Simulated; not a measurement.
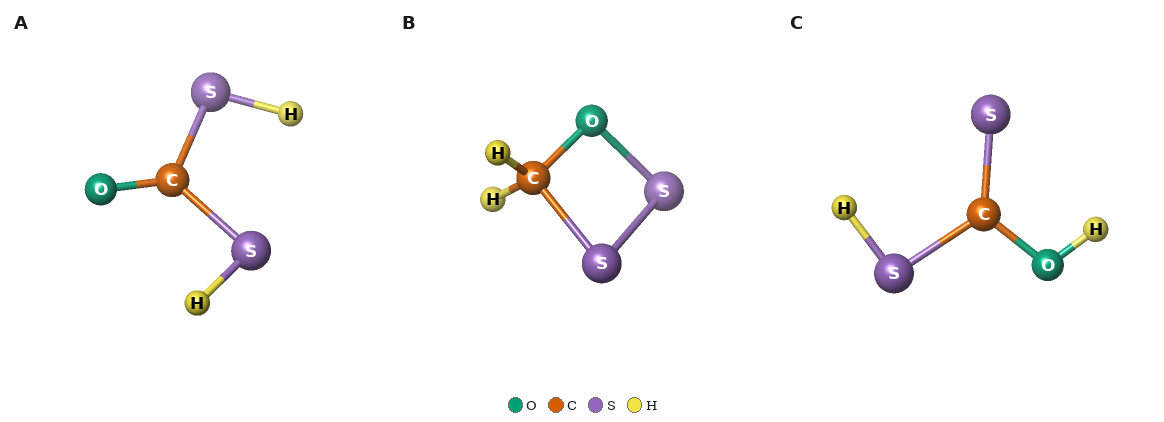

3 stationary structures of one formula. Geometries: PBE-D4/def2-SVP. Electronic energies: PBE-D4/def2-SVP, without zero-point energy. No frequency run is at hand to confirm each as a minimum.

Rank them by energy, lowest first.

Answer. A is lowest (Cs); C lies 19.7 kJ/mol above it (Cs), B lies 235.7 kJ/mol above it (C1).

Time and hardware: 3 timed runs behind this (inputs of 6 atoms) took 3.4 to 15 s of wall time each, on 2 threads of AMD EPYC 9R45 or Arm Neoverse V1. The hosts were shared with other jobs. The program was a development build.
